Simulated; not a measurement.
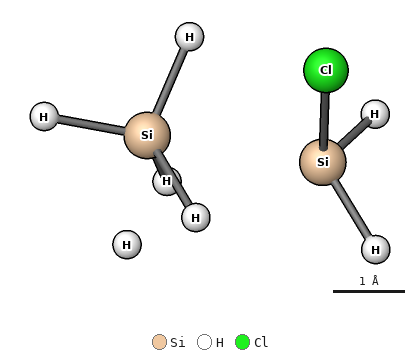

**Figure 1.** The structure as given in the input (ball-and-stick view, seen at a tilt).

## Molecular dynamics of Si$_{2}$H$_{7}$Cl (part 1 of 3)

The run: molecular dynamics of Si$_{2}$H$_{7}$Cl. Method and program: RKS PBE0/def2-SVPD.

It belongs to a series of runs on one base structure; here: dynamics from the highest image of the converged band.

## Output
```
Engine: dft, aarch64-unknown-linux-gnu
Functional definition: PBE0
  parameter a = 0.25
  parameter kappa = 0.804
  parameter beta = 0.06672455060314922
  exchange = (1 - a)*pbe_x(kappa = kappa, mu = beta*pi^2/3) + a*exact_x
  correlation = pbe_c(beta = beta)
1317 factors; integrals over basis functions are off by at most 4.6e-4 eV
mean field evaluation 1: about -28369.2258 eV, gradient 1.2e1 eV
mean field evaluation 2: about -28369.4401 eV, gradient 8.8e0 eV
mean field evaluation 4: about -28369.6425 eV, gradient 4.8e-1 eV
mean field evaluation 8: about -28369.6437 eV, gradient 4.3e-3 eV
mean field -28369.64374906 eV, -1042.5651781427 hartree, gradient 4.1e-5 eV, S^2 0.000000; 0 other end points of the search recorded, 0 dependent functions left out
the calculation of the forces begins
reference -28369.64378979 eV, -1042.5651796396 hartree; 26, 26 occupied and 105, 105 virtual orbitals, 1317 factors
md step     0: t =     0.00 fs  T =   300.0 K  F+E_penalty+E_count = -28369.64374906 eV  E_kin = 0.310224 eV  conserved = -28369.33352506 eV  (23 SCF iters)
these checks for a lower state are left out or cut short: starts, cluster_reference, orbital_swaps, neighbouring_geometries, increment
1317 factors; integrals over basis functions are off by at most 4.6e-4 eV
mean field evaluation 16: about -28369.6402 eV, gradient 1.7e-2 eV
mean field -28369.64016065 eV, -1042.5650462710 hartree, gradient 2.5e-5 eV, S^2 0.000000; 0 other end points of the search recorded, 0 dependent functions left out
the calculation of the forces begins
reference -28369.64020133 eV, -1042.5650477659 hartree; 26, 26 occupied and 105, 105 virtual orbitals, 1317 factors
md step     1: t =     0.50 fs  T =   296.6 K  F+E_penalty+E_count = -28369.64016065 eV  E_kin = 0.306682 eV  conserved = -28369.33347821 eV  (24 SCF iters)
[... from here on the SCF iterations and repeated set-up lines of each step are left out, up to the last step ...]
md step     2: t =     1.00 fs  T =   286.8 K  F+E_penalty+E_count = -28369.62992385 eV  E_kin = 0.296552 eV  conserved = -28369.33337205 eV  (23 SCF iters)
md step     3: t =     1.50 fs  T =   272.2 K  F+E_penalty+E_count = -28369.61468394 eV  E_kin = 0.281457 eV  conserved = -28369.33322715 eV  (23 SCF iters)
md step     4: t =     2.00 fs  T =   255.0 K  F+E_penalty+E_count = -28369.59671882 eV  E_kin = 0.263655 eV  conserved = -28369.33306421 eV  (24 SCF iters)
md step     5: t =     2.50 fs  T =   237.6 K  F+E_penalty+E_count = -28369.57860346 eV  E_kin = 0.245700 eV  conserved = -28369.33290307 eV  (24 SCF iters)
md step     6: t =     3.00 fs  T =   222.6 K  F+E_penalty+E_count = -28369.56290269 eV  E_kin = 0.230144 eV  conserved = -28369.33275848 eV  (24 SCF iters)
md step     7: t =     3.50 fs  T =   212.1 K  F+E_penalty+E_count = -28369.55193089 eV  E_kin = 0.219291 eV  conserved = -28369.33264030 eV  (24 SCF iters)
md step     8: t =     4.00 fs  T =   207.9 K  F+E_penalty+E_count = -28369.54758879 eV  E_kin = 0.215036 eV  conserved = -28369.33255296 eV  (24 SCF iters)
md step     9: t =     4.50 fs  T =   211.6 K  F+E_penalty+E_count = -28369.55128570 eV  E_kin = 0.218790 eV  conserved = -28369.33249616 eV  (24 SCF iters)
md step    10: t =     5.00 fs  T =   223.9 K  F+E_penalty+E_count = -28369.56394595 eV  E_kin = 0.231482 eV  conserved = -28369.33246442 eV  (24 SCF iters)
md step    11: t =     5.50 fs  T =   245.3 K  F+E_penalty+E_count = -28369.58610036 eV  E_kin = 0.253653 eV  conserved = -28369.33244749 eV  (25 SCF iters)
md step    12: t =     6.00 fs  T =   276.2 K  F+E_penalty+E_count = -28369.61805714 eV  E_kin = 0.285625 eV  conserved = -28369.33243209 eV  (24 SCF iters)
md step    13: t =     6.50 fs  T =   316.9 K  F+E_penalty+E_count = -28369.66013562 eV  E_kin = 0.327733 eV  conserved = -28369.33240261 eV  (24 SCF iters)
md step    14: t =     7.00 fs  T =   368.0 K  F+E_penalty+E_count = -28369.71293582 eV  E_kin = 0.380590 eV  conserved = -28369.33234546 eV  (24 SCF iters)
md step    15: t =     7.50 fs  T =   430.6 K  F+E_penalty+E_count = -28369.77758337 eV  E_kin = 0.445326 eV  conserved = -28369.33225778 eV  (24 SCF iters)
md step    16: t =     8.00 fs  T =   506.4 K  F+E_penalty+E_count = -28369.85583910 eV  E_kin = 0.523684 eV  conserved = -28369.33215537 eV  (23 SCF iters)
md step    17: t =     8.50 fs  T =   597.5 K  F+E_penalty+E_count = -28369.94992071 eV  E_kin = 0.617834 eV  conserved = -28369.33208708 eV  (23 SCF iters)
md step    18: t =     9.00 fs  T =   705.6 K  F+E_penalty+E_count = -28370.06182774 eV  E_kin = 0.729679 eV  conserved = -28369.33214921 eV  (23 SCF iters)
md step    19: t =     9.50 fs  T =   831.2 K  F+E_penalty+E_count = -28370.19196827 eV  E_kin = 0.859476 eV  conserved = -28369.33249266 eV  (23 SCF iters)
md step    20: t =    10.00 fs  T =   970.6 K  F+E_penalty+E_count = -28370.33700291 eV  E_kin = 1.003697 eV  conserved = -28369.33330545 eV  (26 SCF iters)
md step    21: t =    10.50 fs  T =  1114.4 K  F+E_penalty+E_count = -28370.48717884 eV  E_kin = 1.152419 eV  conserved = -28369.33475981 eV  (26 SCF iters)
md step    22: t =    11.00 fs  T =  1244.7 K  F+E_penalty+E_count = -28370.62405696 eV  E_kin = 1.287167 eV  conserved = -28369.33689033 eV  (23 SCF iters)
md step    23: t =    11.50 fs  T =  1335.6 K  F+E_penalty+E_count = -28370.72054400 eV  E_kin = 1.381163 eV  conserved = -28369.33938113 eV  (23 SCF iters)
md step    24: t =    12.00 fs  T =  1358.6 K  F+E_penalty+E_count = -28370.74628978 eV  E_kin = 1.404940 eV  conserved = -28369.34134990 eV  (23 SCF iters)
md step    25: t =    12.50 fs  T =  1295.9 K  F+E_penalty+E_count = -28370.68137933 eV  E_kin = 1.340032 eV  conserved = -28369.34134761 eV  (23 SCF iters)
md step    26: t =    13.00 fs  T =  1159.5 K  F+E_penalty+E_count = -28370.53717820 eV  E_kin = 1.199032 eV  conserved = -28369.33814572 eV  (23 SCF iters)
md step    27: t =    13.50 fs  T =  1005.3 K  F+E_penalty+E_count = -28370.37188911 eV  E_kin = 1.039516 eV  conserved = -28369.33237300 eV  (22 SCF iters)
md step    28: t =    14.00 fs  T =   918.9 K  F+E_penalty+E_count = -28370.27766346 eV  E_kin = 0.950187 eV  conserved = -28369.32747619 eV  (22 SCF iters)
md step    29: t =    14.50 fs  T =   968.8 K  F+E_penalty+E_count = -28370.32913951 eV  E_kin = 1.001829 eV  conserved = -28369.32731081 eV  (22 SCF iters)
md step    30: t =    15.00 fs  T =  1157.6 K  F+E_penalty+E_count = -28370.52905070 eV  E_kin = 1.197078 eV  conserved = -28369.33197237 eV  (22 SCF iters)
md step    31: t =    15.50 fs  T =  1420.7 K  F+E_penalty+E_count = -28370.80681528 eV  E_kin = 1.469087 eV  conserved = -28369.33772821 eV  (23 SCF iters)
md step    32: t =    16.00 fs  T =  1672.9 K  F+E_penalty+E_count = -28371.07103493 eV  E_kin = 1.729891 eV  conserved = -28369.34114421 eV  (23 SCF iters)
md step    33: t =    16.50 fs  T =  1855.9 K  F+E_penalty+E_count = -28371.26073276 eV  E_kin = 1.919187 eV  conserved = -28369.34154599 eV  (23 SCF iters)
md step    34: t =    17.00 fs  T =  1952.5 K  F+E_penalty+E_count = -28371.35908893 eV  E_kin = 2.019005 eV  conserved = -28369.34008425 eV  (23 SCF iters)
md step    35: t =    17.50 fs  T =  1973.9 K  F+E_penalty+E_count = -28371.37928322 eV  E_kin = 2.041181 eV  conserved = -28369.33810209 eV  (23 SCF iters)
md step    36: t =    18.00 fs  T =  1942.8 K  F+E_penalty+E_count = -28371.34537954 eV  E_kin = 2.009021 eV  conserved = -28369.33635811 eV  (23 SCF iters)
md step    37: t =    18.50 fs  T =  1881.1 K  F+E_penalty+E_count = -28371.28034117 eV  E_kin = 1.945254 eV  conserved = -28369.33508709 eV  (22 SCF iters)
md step    38: t =    19.00 fs  T =  1805.9 K  F+E_penalty+E_count = -28371.20165659 eV  E_kin = 1.867416 eV  conserved = -28369.33424015 eV  (22 SCF iters)
md step    39: t =    19.50 fs  T =  1728.7 K  F+E_penalty+E_count = -28371.12132373 eV  E_kin = 1.787629 eV  conserved = -28369.33369472 eV  (22 SCF iters)
md step    40: t =    20.00 fs  T =  1657.4 K  F+E_penalty+E_count = -28371.04725540 eV  E_kin = 1.713915 eV  conserved = -28369.33334078 eV  (23 SCF iters)
md step    41: t =    20.50 fs  T =  1597.1 K  F+E_penalty+E_count = -28370.98468036 eV  E_kin = 1.651573 eV  conserved = -28369.33310709 eV  (22 SCF iters)
md step    42: t =    21.00 fs  T =  1551.3 K  F+E_penalty+E_count = -28370.93710199 eV  E_kin = 1.604150 eV  conserved = -28369.33295172 eV  (22 SCF iters)
md step    43: t =    21.50 fs  T =  1522.1 K  F+E_penalty+E_count = -28370.90685708 eV  E_kin = 1.574004 eV  conserved = -28369.33285352 eV  (22 SCF iters)
md step    44: t =    22.00 fs  T =  1511.1 K  F+E_penalty+E_count = -28370.89541967 eV  E_kin = 1.562622 eV  conserved = -28369.33279726 eV  (22 SCF iters)
md step    45: t =    22.50 fs  T =  1519.1 K  F+E_penalty+E_count = -28370.90360183 eV  E_kin = 1.570830 eV  conserved = -28369.33277147 eV  (22 SCF iters)
md step    46: t =    23.00 fs  T =  1546.2 K  F+E_penalty+E_count = -28370.93170927 eV  E_kin = 1.598942 eV  conserved = -28369.33276777 eV  (22 SCF iters)
md step    47: t =    23.50 fs  T =  1592.6 K  F+E_penalty+E_count = -28370.97966223 eV  E_kin = 1.646878 eV  conserved = -28369.33278438 eV  (22 SCF iters)
md step    48: t =    24.00 fs  T =  1657.7 K  F+E_penalty+E_count = -28371.04703198 eV  E_kin = 1.714205 eV  conserved = -28369.33282721 eV  (22 SCF iters)
md step    49: t =    24.50 fs  T =  1740.7 K  F+E_penalty+E_count = -28371.13293251 eV  E_kin = 1.800013 eV  conserved = -28369.33291994 eV  (22 SCF iters)
md step    50: t =    25.00 fs  T =  1839.9 K  F+E_penalty+E_count = -28371.23567790 eV  E_kin = 1.902572 eV  conserved = -28369.33310583 eV  (22 SCF iters)
md step    51: t =    25.50 fs  T =  1952.2 K  F+E_penalty+E_count = -28371.35217164 eV  E_kin = 2.018727 eV  conserved = -28369.33344466 eV  (22 SCF iters)
md step    52: t =    26.00 fs  T =  2072.4 K  F+E_penalty+E_count = -28371.47706386 eV  E_kin = 2.143057 eV  conserved = -28369.33400730 eV  (22 SCF iters)
md step    53: t =    26.50 fs  T =  2192.2 K  F+E_penalty+E_count = -28371.60180317 eV  E_kin = 2.266948 eV  conserved = -28369.33485484 eV  (22 SCF iters)
md step    54: t =    27.00 fs  T =  2299.5 K  F+E_penalty+E_count = -28371.71388771 eV  E_kin = 2.377879 eV  conserved = -28369.33600865 eV  (22 SCF iters)
md step    55: t =    27.50 fs  T =  2378.4 K  F+E_penalty+E_count = -28371.79682243 eV  E_kin = 2.459430 eV  conserved = -28369.33739240 eV  (22 SCF iters)
md step    56: t =    28.00 fs  T =  2410.7 K  F+E_penalty+E_count = -28371.83162073 eV  E_kin = 2.492874 eV  conserved = -28369.33874646 eV  (23 SCF iters)
md step    57: t =    28.50 fs  T =  2380.3 K  F+E_penalty+E_count = -28371.80101458 eV  E_kin = 2.461452 eV  conserved = -28369.33956220 eV  (22 SCF iters)
md step    58: t =    29.00 fs  T =  2280.3 K  F+E_penalty+E_count = -28371.69716742 eV  E_kin = 2.358030 eV  conserved = -28369.33913772 eV  (22 SCF iters)
md step    59: t =    29.50 fs  T =  2122.4 K  F+E_penalty+E_count = -28371.53167562 eV  E_kin = 2.194744 eV  conserved = -28369.33693126 eV  (23 SCF iters)
md step    60: t =    30.00 fs  T =  1942.9 K  F+E_penalty+E_count = -28371.34233756 eV  E_kin = 2.009095 eV  conserved = -28369.33324229 eV  (22 SCF iters)
md step    61: t =    30.50 fs  T =  1796.5 K  F+E_penalty+E_count = -28371.18730410 eV  E_kin = 1.857695 eV  conserved = -28369.32960896 eV  (23 SCF iters)
md step    62: t =    31.00 fs  T =  1734.7 K  F+E_penalty+E_count = -28371.12191438 eV  E_kin = 1.793838 eV  conserved = -28369.32807599 eV  (27 SCF iters)
md step    63: t =    31.50 fs  T =  1779.2 K  F+E_penalty+E_count = -28371.16935207 eV  E_kin = 1.839826 eV  conserved = -28369.32952587 eV  (28 SCF iters)
md step    64: t =    32.00 fs  T =  1910.1 K  F+E_penalty+E_count = -28371.30809942 eV  E_kin = 1.975219 eV  conserved = -28369.33288016 eV  (28 SCF iters)
md step    65: t =    32.50 fs  T =  2079.8 K  F+E_penalty+E_count = -28371.48692143 eV  E_kin = 2.150726 eV  conserved = -28369.33619524 eV  (28 SCF iters)
md step    66: t =    33.00 fs  T =  2238.4 K  F+E_penalty+E_count = -28371.65291097 eV  E_kin = 2.314727 eV  conserved = -28369.33818446 eV  (28 SCF iters)
md step    67: t =    33.50 fs  T =  2352.5 K  F+E_penalty+E_count = -28371.77132491 eV  E_kin = 2.432654 eV  conserved = -28369.33867094 eV  (28 SCF iters)
md step    68: t =    34.00 fs  T =  2409.5 K  F+E_penalty+E_count = -28371.82974405 eV  E_kin = 2.491621 eV  conserved = -28369.33812331 eV  (28 SCF iters)
md step    69: t =    34.50 fs  T =  2412.9 K  F+E_penalty+E_count = -28371.83223955 eV  E_kin = 2.495148 eV  conserved = -28369.33709201 eV  (28 SCF iters)
md step    70: t =    35.00 fs  T =  2374.6 K  F+E_penalty+E_count = -28371.79146920 eV  E_kin = 2.455503 eV  conserved = -28369.33596609 eV  (29 SCF iters)
md step    71: t =    35.50 fs  T =  2309.1 K  F+E_penalty+E_count = -28371.72269838 eV  E_kin = 2.387750 eV  conserved = -28369.33494885 eV  (29 SCF iters)
md step    72: t =    36.00 fs  T =  2230.3 K  F+E_penalty+E_count = -28371.64042444 eV  E_kin = 2.306310 eV  conserved = -28369.33411469 eV  (29 SCF iters)
md step    73: t =    36.50 fs  T =  2150.2 K  F+E_penalty+E_count = -28371.55691038 eV  E_kin = 2.223435 eV  conserved = -28369.33347539 eV  (29 SCF iters)
md step    74: t =    37.00 fs  T =  2077.9 K  F+E_penalty+E_count = -28371.48177562 eV  E_kin = 2.148764 eV  conserved = -28369.33301126 eV  (30 SCF iters)
md step    75: t =    37.50 fs  T =  2020.6 K  F+E_penalty+E_count = -28371.42212831 eV  E_kin = 2.089437 eV  conserved = -28369.33269087 eV  (29 SCF iters)
md step    76: t =    38.00 fs  T =  1982.9 K  F+E_penalty+E_count = -28371.38292345 eV  E_kin = 2.050440 eV  conserved = -28369.33248352 eV  (29 SCF iters)
md step    77: t =    38.50 fs  T =  1967.9 K  F+E_penalty+E_count = -28371.36736305 eV  E_kin = 2.035000 eV  conserved = -28369.33236342 eV  (29 SCF iters)
md step    78: t =    39.00 fs  T =  1977.5 K  F+E_penalty+E_count = -28371.37724384 eV  E_kin = 2.044928 eV  conserved = -28369.33231617 eV  (37 SCF iters)
md step    79: t =    39.50 fs  T =  2012.3 K  F+E_penalty+E_count = -28371.41317427 eV  E_kin = 2.080836 eV  conserved = -28369.33233815 eV  (28 SCF iters)
md step    80: t =    40.00 fs  T =  2071.6 K  F+E_penalty+E_count = -28371.47462456 eV  E_kin = 2.142184 eV  conserved = -28369.33244007 eV  (28 SCF iters)
md step    81: t =    40.50 fs  T =  2153.7 K  F+E_penalty+E_count = -28371.55977602 eV  E_kin = 2.227127 eV  conserved = -28369.33264913 eV  (22 SCF iters)
md step    82: t =    41.00 fs  T =  2255.3 K  F+E_penalty+E_count = -28371.66515761 eV  E_kin = 2.332153 eV  conserved = -28369.33300446 eV  (22 SCF iters)
md step    83: t =    41.50 fs  T =  2370.8 K  F+E_penalty+E_count = -28371.78510297 eV  E_kin = 2.451546 eV  conserved = -28369.33355690 eV  (22 SCF iters)
md step    84: t =    42.00 fs  T =  2491.8 K  F+E_penalty+E_count = -28371.91107406 eV  E_kin = 2.576712 eV  conserved = -28369.33436181 eV  (22 SCF iters)
md step    85: t =    42.50 fs  T =  2606.7 K  F+E_penalty+E_count = -28372.03098689 eV  E_kin = 2.695528 eV  conserved = -28369.33545881 eV  (22 SCF iters)
md step    86: t =    43.00 fs  T =  2700.0 K  F+E_penalty+E_count = -28372.12885603 eV  E_kin = 2.792022 eV  conserved = -28369.33683388 eV  (22 SCF iters)
md step    87: t =    43.50 fs  T =  2753.2 K  F+E_penalty+E_count = -28372.18538362 eV  E_kin = 2.847045 eV  conserved = -28369.33833899 eV  (22 SCF iters)
md step    88: t =    44.00 fs  T =  2747.5 K  F+E_penalty+E_count = -28372.18066676 eV  E_kin = 2.841086 eV  conserved = -28369.33958114 eV  (22 SCF iters)
md step    89: t =    44.50 fs  T =  2669.6 K  F+E_penalty+E_count = -28372.10046773 eV  E_kin = 2.760587 eV  conserved = -28369.33988118 eV  (22 SCF iters)
md step    90: t =    45.00 fs  T =  2521.9 K  F+E_penalty+E_count = -28371.94634736 eV  E_kin = 2.607884 eV  conserved = -28369.33846342 eV  (22 SCF iters)
md step    91: t =    45.50 fs  T =  2331.6 K  F+E_penalty+E_count = -28371.74619088 eV  E_kin = 2.411084 eV  conserved = -28369.33510686 eV  (22 SCF iters)
md step    92: t =    46.00 fs  T =  2151.4 K  F+E_penalty+E_count = -28371.55564033 eV  E_kin = 2.224733 eV  conserved = -28369.33090694 eV  (22 SCF iters)
md step    93: t =    46.50 fs  T =  2042.5 K  F+E_penalty+E_count = -28371.44029850 eV  E_kin = 2.112146 eV  conserved = -28369.32815244 eV  (22 SCF iters)
md step    94: t =    47.00 fs  T =  2043.8 K  F+E_penalty+E_count = -28371.44205425 eV  E_kin = 2.113425 eV  conserved = -28369.32862940 eV  (22 SCF iters)
md step    95: t =    47.50 fs  T =  2148.6 K  F+E_penalty+E_count = -28371.55368209 eV  E_kin = 2.221782 eV  conserved = -28369.33190011 eV  (23 SCF iters)
md step    96: t =    48.00 fs  T =  2310.4 K  F+E_penalty+E_count = -28371.72497773 eV  E_kin = 2.389188 eV  conserved = -28369.33578957 eV  (23 SCF iters)
md step    97: t =    48.50 fs  T =  2471.3 K  F+E_penalty+E_count = -28371.89394629 eV  E_kin = 2.555554 eV  conserved = -28369.33839250 eV  (23 SCF iters)
md step    98: t =    49.00 fs  T =  2588.2 K  F+E_penalty+E_count = -28372.01559800 eV  E_kin = 2.676433 eV  conserved = -28369.33916537 eV  (22 SCF iters)
```

Run time: the PBE0/def2-SVPD dynamics run behind this (10 atoms in its input) needed 9.8 min on 4 threads of Arm Neoverse N1, with a peak memory of 0.32 GiB. Command: `dft run input.yaml --threads 4 --pin off --max-ram 5120MiB --backend cpu --events-out ev --progress --plain --runs-dir out`. The host was shared, and the program was a development build.
